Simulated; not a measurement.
# Run report: Ru, molecular dynamics (part 1 of 4)

- system: Ru (slab, 13 atoms in the cell)
- method: DFT r2SCAN, scalar-relativistic, plane waves, PAW, PAW set soft_1, no spin polarisation

The input holds or restrains some coordinates. It belongs to a series of runs on one base structure; here: dynamics from the last frame of the run before. Figures and captions count atoms from 1; the log counts them from 0 in places.

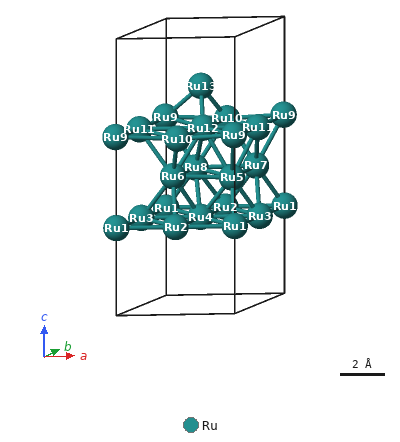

The starting structure (ball-and-stick view of the cell of the calculation, with the vacuum cut short, seen slightly off an axis; atoms are numbered from 1 in the order of the input). An atom can appear more than once, as a periodic image.

## Key numbers

- outcome: finished
- mean temperature over the second half: 664 K
- trajectory: 280 steps, 840 fs
- ensemble: nvt_langevin
- temperature in the input: 750.0 K
- time step: 3 fs
- electrons treated: 208
- potential energy (free energy of the electrons) (last step): −76569.6344 eV
- Fermi energy (last step): 6.980 eV
- largest force (length of the vector) (last step), held atoms and coordinates included: 2.712 eV/Å
- hardware: 4 threads of Arm Neoverse V2, 24 GiB of memory available, shared host
- wall time: 36 min (CPU time 2.3 h)
- peak memory: 1.9 GiB

## Remarks

The input asks for low accuracy. The k-point mesh is coarse for a cell of this size, so the results may not be converged.

## Input
```yaml
accuracy: low
crystal:
  lattice:
    - [5.4, 0.0, 0.0]
    - [2.7, 4.676537, 0.0]
    - [0.0, 0.0, 17.2768]
  atoms:
    - { symbol: Ru, position: [0.0, 0.0, 0.0578811] }
    - { symbol: Ru, position: [0.5, 0.0, 0.0578811] }
    - { symbol: Ru, position: [0.0, 0.5, 0.0578811] }
    - { symbol: Ru, position: [0.5, 0.5, 0.0578811] }
    - { symbol: Ru, position: [-0.16265056, 0.32844531, 0.17108407] }
    - { symbol: Ru, position: [0.34694582, 0.3121259, 0.17797452] }
    - { symbol: Ru, position: [-0.16588571, 0.82129542, 0.17612434] }
    - { symbol: Ru, position: [0.32832163, 0.80836071, 0.17432796] }
    - { symbol: Ru, position: [0.01253502, -0.04865097, 0.30420352] }
    - { symbol: Ru, position: [0.51660493, -0.00610442, 0.29482181] }
    - { symbol: Ru, position: [-0.00566042, 0.47470771, 0.29663976] }
    - { symbol: Ru, position: [0.55088633, 0.43308021, 0.30020803] }
    - { symbol: Ru, position: [0.38589715, -0.21950608, 0.39417891] }
basis:
  ecutwfc: 500.0
kpoints:
  mp_grid: { grid: [2, 2, 1] }
hamiltonian:
  xc: r2scan
  pseudopotentials: { kind: paw, paw: { folder: soft_1 } }
scf:
  occupations: { method: fermi_dirac, width: 0.05 }
  lower_state_search: "off"
md:
  timestep: 3
  n_steps: 280
  ensemble: nvt_langevin
  temperature: 750.0
  initial_velocities: maxwell_boltzmann
  seed: 679587
  friction: 0.01
  constraints: [{ sites: [0, 1, 2, 3] }]
```

Launch command:
```bash
dft run input.yaml --threads 4 --pin off --max-ram 10240MiB --backend cpu --events-out ev --progress --plain --runs-dir out
```

## Log
```
Warning: md: disabling space-group detection — thermal motion breaks the input geometry's symmetry, so no spatial operation reduces the k-mesh or symmetrises the density; time reversal is kept, so that k and −k are solved as one point where they differ and the mesh holds both, and exact exchange and, on two spinor components, a DFT+U term hold to it where the run has them: on two components no moment then forms, and a state that bears one, which a typed moment (crystal.atoms[].spin; refused beside efield: under a hybrid functional) reaches, can lie lower, under hf by electronvolts; crystal.symmetry.detect: false (a key that needs symmetry detection or time reversal refuses this as the deck is read) with time_reversal: false beside it drops time reversal too
settings of this run that can trade accuracy for cost: accuracy: low. Do not mix this run's numbers with those of runs without the same settings; the input reference describes each key
Engine: dft, aarch64-unknown-linux-gnu
Pseudopotentials: kind: paw
Pseudopotential: Ru, paw, valence charge 16, recommended cutoff 500 eV (meta_gga), [file]
Functional definition: r2SCAN
  parameter k0 = 0.174
  parameter k1 = 0.065
  parameter a1 = 4.9479
  exchange = r2scan_x(k0 = k0, k1 = k1, a1 = a1)
  correlation = r2scan_c
Crystal: 13 atoms, lattice volume = 436.296 Å³
Basis set: ecut = 500 eV, 10959 PW (Γ), exchange–correlation on 120×120×384 points (27 copies of the dense FFT grid, shifted against one another)
Bands: 125, of which v1, the nominal top of the filled ones, is band 104 counted from 1 (103 counted from 0)
Symmetry: 1 space group operations
k-points: 4
Non-local potential: Ru, projectors of the file, l = 0: 3, l = 1: 2, l = 2: 2, l = 3: 1
PAW form: soft (Blöchl's): semilocal exchange-correlation on the pseudo side does not see the compensation charge
PAW frozen core: Ru, regenerated for the run's functional (the file was generated under x = pbe(κ = 0.804, μ = 0.2195149727645171), c = pbe(β = 0.06672455060314922))
PAW one-centre angular grid: Ru, 590 points (default); XC on 160 Gauss nodes
Initial density: superposition of atomic densities (neutral atoms: chi_scale 0, normalization atom)
Initial wavefunctions: pseudopotential atomic-orbital guess
Functional: x = r2scan, c = r2scan; τ floored in thin density (d = 2e-4 eV/Å³)
SCF iter   1: F=-76540.887488 eV  HF=-76576.615484 eV  |F-HF|=3.57e1  |Δ(HF+E_count)|=         —  Δρ=6.79e-2  dr2=4.39e1  dr2_τ=7.36e-1  ethr=3.10e-3  ⟨swp⟩=7.5  Hψ=2126  notcnv=0  defer=4
preconditioner: auto → LDOS  [metal: Δε(μ)=0.062 eV  Ē_g=5.039 eV  σ=0.050 eV  W_gap=0.29  n_scr=96 (ndim 8)  ℏωp=18.1 eV  f_vac=0.508  D(μ)=12.57/eV (n_scr^D=78)  β→1.0]
SCF iter   2: F=-76540.595727 eV  HF=-76578.479748 eV  |F-HF|=3.79e1  |Δ(HF+E_count)|=    1.86e0  Δρ=7.18e-2  dr2=4.30e1  dr2_τ=2.44e0  ethr=3.10e-3  ⟨swp⟩=4.0  Hψ=1416  notcnv=0  defer=10
SCF iter   3: F=-76569.673456 eV  HF=-76569.792324 eV  |F-HF|=1.19e-1  |Δ(HF+E_count)|=    8.69e0  Δρ=8.81e-3  dr2=3.59e-1  dr2_τ=9.58e-2  ethr=3.10e-3  ⟨swp⟩=3.0  Hψ=1343  notcnv=0  defer=10
SCF iter   4: F=-76569.796530 eV  HF=-76569.824535 eV  |F-HF|=2.80e-2  |Δ(HF+E_count)|=   3.22e-2  Δρ=3.86e-3  dr2=9.40e-2  dr2_τ=7.71e-3  ethr=1.73e-4  ⟨swp⟩=3.2  Hψ=1151  notcnv=0  defer=13
SCF iter   5: F=-76569.810652 eV  HF=-76569.843513 eV  |F-HF|=3.29e-2  |Δ(HF+E_count)|=   1.90e-2  Δρ=2.17e-3  dr2=4.91e-2  dr2_τ=2.05e-3  ethr=4.52e-5  ⟨swp⟩=2.2  Hψ=826  notcnv=0  defer=13
SCF iter   6: F=-76569.837847 eV  HF=-76569.845616 eV  |F-HF|=7.77e-3  |Δ(HF+E_count)|=   2.10e-3  Δρ=1.04e-3  dr2=1.15e-2  dr2_τ=3.94e-4  ethr=2.36e-5  ⟨swp⟩=2.0  Hψ=782  notcnv=0  defer=13
SCF iter   7: F=-76569.845605 eV  HF=-76569.847210 eV  |F-HF|=1.60e-3  |Δ(HF+E_count)|=   1.59e-3  Δρ=4.24e-4  dr2=2.12e-3  dr2_τ=8.97e-5  ethr=5.55e-6  ⟨swp⟩=2.0  Hψ=760  notcnv=0  defer=13
SCF iter   8: F=-76569.847230 eV  HF=-76569.847258 eV  |F-HF|=2.74e-5  |Δ(HF+E_count)|=   4.77e-5  Δρ=1.22e-4  dr2=9.98e-5  dr2_τ=6.29e-6  ethr=1.02e-6  ⟨swp⟩=2.0  Hψ=701  notcnv=0  defer=13
SCF iter   9: F=-76569.847301 eV  HF=-76569.847303 eV  |F-HF|=1.41e-6  |Δ(HF+E_count)|=   4.49e-5  Δρ=5.35e-5  dr2=1.63e-5  dr2_τ=1.03e-6  ethr=4.80e-8  ⟨swp⟩=3.0  Hψ=1091  notcnv=0  defer=13
SCF iter  10: F=-76569.847883 eV  HF=-76569.847883 eV  |F-HF|=5.69e-8  |Δ(HF+E_count)|=   5.80e-4  Δρ=2.39e-5  dr2=3.39e-6  dr2_τ=1.64e-7  ethr=7.85e-9  ⟨swp⟩=2.2  Hψ=715  notcnv=0  defer=13
SCF iter  11: F=-76569.847885 eV  HF=-76569.847885 eV  |F-HF|=4.02e-7  |Δ(HF+E_count)|=   2.30e-6  Δρ=8.64e-6  dr2=6.50e-7  dr2_τ=2.30e-8  ethr=1.63e-9  ⟨swp⟩=2.2  Hψ=709  notcnv=0  defer=13
SCF iter  12: F=-76569.847885 eV  HF=-76569.847885 eV  |F-HF|=1.36e-7  |Δ(HF+E_count)|=   1.70e-7  Δρ=3.46e-6  dr2=7.32e-8  dr2_τ=4.80e-9  ethr=3.12e-10  ⟨swp⟩=2.2  Hψ=707  notcnv=0  defer=13
SCF iter  13: F=-76569.847885 eV  HF=-76569.847885 eV  |F-HF|=5.85e-8  |Δ(HF+E_count)|=   3.26e-8  Δρ=1.67e-6  dr2=2.00e-8  dr2_τ=8.86e-10  ethr=6.25e-12  ⟨swp⟩=6.2  Hψ=2093  notcnv=0
SCF iter  14: F=-76569.847885 eV  HF=-76569.847885 eV  |F-HF|=1.09e-8  |Δ(HF+E_count)|=   3.17e-8  Δρ=7.79e-7  dr2=5.17e-9  dr2_τ=2.43e-10  ethr=6.25e-12  ⟨swp⟩=5.2  Hψ=1738  notcnv=0
SCF 1 converged in 14 iterations: F = -76569.847885 eV  dr2 = 5.17e-9
  greatest PAW one-centre occupation: 0.999 electrons in one spin orbital (limit 2), on the Ru atom at site 12 (counted from 0), in its partial waves of l = 0
md step     0: t =     0.00 fs  T =   750.0 K  F+E_penalty+E_count = -76569.84788501 eV  E_kin = 0.872505 eV  (14 SCF iters)
Initial density: handed on by an earlier stage of this run
Initial wavefunctions: those handed on with the density
iter 1 solved again at ethr=1.17e-5 eV; its pass at ethr=3.10e-3 eV (dr2=2.43e-2 eV) is discarded
SCF iter   1: F=-76569.836532 eV  HF=-76569.766759 eV  |F-HF|=6.98e-2  |Δ(HF+E_count)|=         —  Δρ=1.63e-3  dr2=1.04e-2  dr2_τ=1.32e-1  ethr=1.17e-5  ⟨swp⟩=3.0  Hψ=2432  notcnv=0
preconditioner: auto → LDOS  [metal: Δε(μ)=0.066 eV  Ē_g=4.627 eV  σ=0.050 eV  W_gap=0.31  n_scr=96 (ndim 8)  ℏωp=18.1 eV  f_vac=0.517  D(μ)=16.33/eV (n_scr^D=134)  β→1.0]
SCF iter   2: F=-76569.841417 eV  HF=-76569.847843 eV  |F-HF|=6.43e-3  |Δ(HF+E_count)|=   8.11e-2  Δρ=1.26e-3  dr2=8.87e-3  dr2_τ=6.22e-4  ethr=5.01e-6  ⟨swp⟩=2.0  Hψ=1015  notcnv=0
SCF iter   3: F=-76569.845767 eV  HF=-76569.846090 eV  |F-HF|=3.23e-4  |Δ(HF+E_count)|=   1.75e-3  Δρ=4.13e-4  dr2=6.39e-4  dr2_τ=6.91e-5  ethr=4.26e-6  ⟨swp⟩=2.0  Hψ=807  notcnv=0
SCF iter   4: F=-76569.845991 eV  HF=-76569.846069 eV  |F-HF|=7.81e-5  |Δ(HF+E_count)|=   2.03e-5  Δρ=1.61e-4  dr2=1.51e-4  dr2_τ=7.94e-6  ethr=3.07e-7  ⟨swp⟩=3.0  Hψ=915  notcnv=0
SCF iter   5: F=-76569.846044 eV  HF=-76569.846073 eV  |F-HF|=2.93e-5  |Δ(HF+E_count)|=   3.58e-6  Δρ=8.80e-5  dr2=4.28e-5  dr2_τ=3.28e-6  ethr=7.26e-8  ⟨swp⟩=2.2  Hψ=726  notcnv=0
SCF iter   6: F=-76569.846087 eV  HF=-76569.846088 eV  |F-HF|=1.74e-6  |Δ(HF+E_count)|=   1.54e-5  Δρ=3.42e-5  dr2=4.81e-6  dr2_τ=2.71e-7  ethr=2.06e-8  ⟨swp⟩=2.0  Hψ=734  notcnv=0
SCF iter   7: F=-76569.846668 eV  HF=-76569.846669 eV  |F-HF|=1.08e-6  |Δ(HF+E_count)|=   5.81e-4  Δρ=1.61e-5  dr2=1.70e-6  dr2_τ=9.79e-8  ethr=2.31e-9  ⟨swp⟩=4.0  Hψ=1094  notcnv=0
SCF iter   8: F=-76569.846669 eV  HF=-76569.846669 eV  |F-HF|=2.05e-7  |Δ(HF+E_count)|=   2.76e-8  Δρ=5.60e-6  dr2=2.06e-7  dr2_τ=1.43e-8  ethr=8.17e-10  ⟨swp⟩=2.2  Hψ=736  notcnv=0
SCF iter   9: F=-76569.846669 eV  HF=-76569.846669 eV  |F-HF|=5.83e-8  |Δ(HF+E_count)|=   2.30e-8  Δρ=2.10e-6  dr2=2.78e-8  dr2_τ=2.55e-9  ethr=9.90e-11  ⟨swp⟩=3.0  Hψ=747  notcnv=0
SCF iter  10: F=-76569.846669 eV  HF=-76569.846669 eV  |F-HF|=8.89e-9  |Δ(HF+E_count)|=   2.58e-8  Δρ=5.63e-7  dr2=1.48e-9  dr2_τ=1.58e-10  ethr=6.25e-12  ⟨swp⟩=5.2  Hψ=1780  notcnv=0
SCF 2 converged in 10 iterations: F = -76569.846669 eV  dr2 = 1.48e-9
md step     1: t =     3.00 fs  T =   723.3 K  F+E_penalty+E_count = -76569.84666931 eV  E_kin = 0.841485 eV  (10 SCF iters)
[... from here on the SCF iterations and repeated set-up lines of each step are left out, up to the last step ...]
md step     2: t =     6.00 fs  T =   693.6 K  F+E_penalty+E_count = -76569.82982177 eV  E_kin = 0.806851 eV  (10 SCF iters)
md step     3: t =     9.00 fs  T =   773.4 K  F+E_penalty+E_count = -76569.79695154 eV  E_kin = 0.899747 eV  (10 SCF iters)
md step     4: t =    12.00 fs  T =   654.9 K  F+E_penalty+E_count = -76569.75307300 eV  E_kin = 0.761871 eV  (10 SCF iters)
md step     5: t =    15.00 fs  T =   710.2 K  F+E_penalty+E_count = -76569.70598495 eV  E_kin = 0.826194 eV  (8 SCF iters)
md step     6: t =    18.00 fs  T =   690.4 K  F+E_penalty+E_count = -76569.65643361 eV  E_kin = 0.803227 eV  (7 SCF iters)
md step     7: t =    21.00 fs  T =   682.6 K  F+E_penalty+E_count = -76569.60010800 eV  E_kin = 0.794102 eV  (7 SCF iters)
md step     8: t =    24.00 fs  T =   677.7 K  F+E_penalty+E_count = -76569.53777788 eV  E_kin = 0.788367 eV  (8 SCF iters)
md step     9: t =    27.00 fs  T =   581.4 K  F+E_penalty+E_count = -76569.48520307 eV  E_kin = 0.676363 eV  (8 SCF iters)
md step    10: t =    30.00 fs  T =   511.4 K  F+E_penalty+E_count = -76569.44401444 eV  E_kin = 0.594944 eV  (10 SCF iters)
md step    11: t =    33.00 fs  T =   567.2 K  F+E_penalty+E_count = -76569.41799334 eV  E_kin = 0.659806 eV  (8 SCF iters)
md step    12: t =    36.00 fs  T =   577.6 K  F+E_penalty+E_count = -76569.41309964 eV  E_kin = 0.671909 eV  (8 SCF iters)
md step    13: t =    39.00 fs  T =   542.5 K  F+E_penalty+E_count = -76569.42370439 eV  E_kin = 0.631136 eV  (8 SCF iters)
md step    14: t =    42.00 fs  T =   628.2 K  F+E_penalty+E_count = -76569.44645696 eV  E_kin = 0.730796 eV  (7 SCF iters)
md step    15: t =    45.00 fs  T =   678.6 K  F+E_penalty+E_count = -76569.48317891 eV  E_kin = 0.789497 eV  (8 SCF iters)
md step    16: t =    48.00 fs  T =   629.9 K  F+E_penalty+E_count = -76569.52913016 eV  E_kin = 0.732730 eV  (8 SCF iters)
md step    17: t =    51.00 fs  T =   789.6 K  F+E_penalty+E_count = -76569.58193475 eV  E_kin = 0.918553 eV  (8 SCF iters)
md step    18: t =    54.00 fs  T =   788.7 K  F+E_penalty+E_count = -76569.62122863 eV  E_kin = 0.917507 eV  (8 SCF iters)
md step    19: t =    57.00 fs  T =   814.8 K  F+E_penalty+E_count = -76569.63439961 eV  E_kin = 0.947901 eV  (8 SCF iters)
md step    20: t =    60.00 fs  T =   851.0 K  F+E_penalty+E_count = -76569.63018613 eV  E_kin = 0.990028 eV  (10 SCF iters)
md step    21: t =    63.00 fs  T =   889.1 K  F+E_penalty+E_count = -76569.60340069 eV  E_kin = 1.034317 eV  (8 SCF iters)
md step    22: t =    66.00 fs  T =   827.7 K  F+E_penalty+E_count = -76569.55227096 eV  E_kin = 0.962880 eV  (7 SCF iters)
md step    23: t =    69.00 fs  T =   758.0 K  F+E_penalty+E_count = -76569.49676626 eV  E_kin = 0.881803 eV  (8 SCF iters)
md step    24: t =    72.00 fs  T =   736.2 K  F+E_penalty+E_count = -76569.44873948 eV  E_kin = 0.856477 eV  (8 SCF iters)
md step    25: t =    75.00 fs  T =   662.9 K  F+E_penalty+E_count = -76569.40640821 eV  E_kin = 0.771216 eV  (8 SCF iters)
md step    26: t =    78.00 fs  T =   630.7 K  F+E_penalty+E_count = -76569.37499985 eV  E_kin = 0.733729 eV  (7 SCF iters)
md step    27: t =    81.00 fs  T =   606.4 K  F+E_penalty+E_count = -76569.37418433 eV  E_kin = 0.705392 eV  (8 SCF iters)
md step    28: t =    84.00 fs  T =   600.5 K  F+E_penalty+E_count = -76569.41021130 eV  E_kin = 0.698553 eV  (8 SCF iters)
md step    29: t =    87.00 fs  T =   694.8 K  F+E_penalty+E_count = -76569.46570476 eV  E_kin = 0.808315 eV  (8 SCF iters)
md step    30: t =    90.00 fs  T =   824.3 K  F+E_penalty+E_count = -76569.53421064 eV  E_kin = 0.958935 eV  (10 SCF iters)
md step    31: t =    93.00 fs  T =   867.6 K  F+E_penalty+E_count = -76569.60620277 eV  E_kin = 1.009275 eV  (8 SCF iters)
md step    32: t =    96.00 fs  T =   912.2 K  F+E_penalty+E_count = -76569.67789612 eV  E_kin = 1.061175 eV  (8 SCF iters)
md step    33: t =    99.00 fs  T =   836.2 K  F+E_penalty+E_count = -76569.74637550 eV  E_kin = 0.972763 eV  (8 SCF iters)
md step    34: t =   102.00 fs  T =   849.1 K  F+E_penalty+E_count = -76569.80725053 eV  E_kin = 0.987756 eV  (7 SCF iters)
md step    35: t =   105.00 fs  T =  1016.8 K  F+E_penalty+E_count = -76569.86281120 eV  E_kin = 1.182861 eV  (8 SCF iters)
md step    36: t =   108.00 fs  T =  1030.4 K  F+E_penalty+E_count = -76569.90692472 eV  E_kin = 1.198672 eV  (8 SCF iters)
md step    37: t =   111.00 fs  T =   930.0 K  F+E_penalty+E_count = -76569.93915977 eV  E_kin = 1.081865 eV  (8 SCF iters)
md step    38: t =   114.00 fs  T =  1022.8 K  F+E_penalty+E_count = -76569.96358975 eV  E_kin = 1.189837 eV  (8 SCF iters)
md step    39: t =   117.00 fs  T =  1113.8 K  F+E_penalty+E_count = -76569.98147855 eV  E_kin = 1.295723 eV  (8 SCF iters)
md step    40: t =   120.00 fs  T =  1062.0 K  F+E_penalty+E_count = -76569.99772876 eV  E_kin = 1.235524 eV  (10 SCF iters)
md step    41: t =   123.00 fs  T =  1187.7 K  F+E_penalty+E_count = -76570.00657019 eV  E_kin = 1.381644 eV  (8 SCF iters)
md step    42: t =   126.00 fs  T =  1126.1 K  F+E_penalty+E_count = -76570.00764299 eV  E_kin = 1.310040 eV  (8 SCF iters)
md step    43: t =   129.00 fs  T =  1114.3 K  F+E_penalty+E_count = -76570.00306401 eV  E_kin = 1.296276 eV  (7 SCF iters)
md step    44: t =   132.00 fs  T =  1033.6 K  F+E_penalty+E_count = -76569.99342780 eV  E_kin = 1.202458 eV  (8 SCF iters)
md step    45: t =   135.00 fs  T =  1073.8 K  F+E_penalty+E_count = -76569.97481449 eV  E_kin = 1.249156 eV  (8 SCF iters)
md step    46: t =   138.00 fs  T =  1123.2 K  F+E_penalty+E_count = -76569.94591657 eV  E_kin = 1.306632 eV  (8 SCF iters)
md step    47: t =   141.00 fs  T =   967.8 K  F+E_penalty+E_count = -76569.90916460 eV  E_kin = 1.125918 eV  (8 SCF iters)
md step    48: t =   144.00 fs  T =   949.1 K  F+E_penalty+E_count = -76569.86266245 eV  E_kin = 1.104088 eV  (7 SCF iters)
md step    49: t =   147.00 fs  T =   888.4 K  F+E_penalty+E_count = -76569.81523087 eV  E_kin = 1.033493 eV  (8 SCF iters)
md step    50: t =   150.00 fs  T =   760.3 K  F+E_penalty+E_count = -76569.76431955 eV  E_kin = 0.884492 eV  (9 SCF iters)
md step    51: t =   153.00 fs  T =   721.5 K  F+E_penalty+E_count = -76569.70831818 eV  E_kin = 0.839406 eV  (7 SCF iters)
md step    52: t =   156.00 fs  T =   773.8 K  F+E_penalty+E_count = -76569.65336282 eV  E_kin = 0.900160 eV  (8 SCF iters)
```
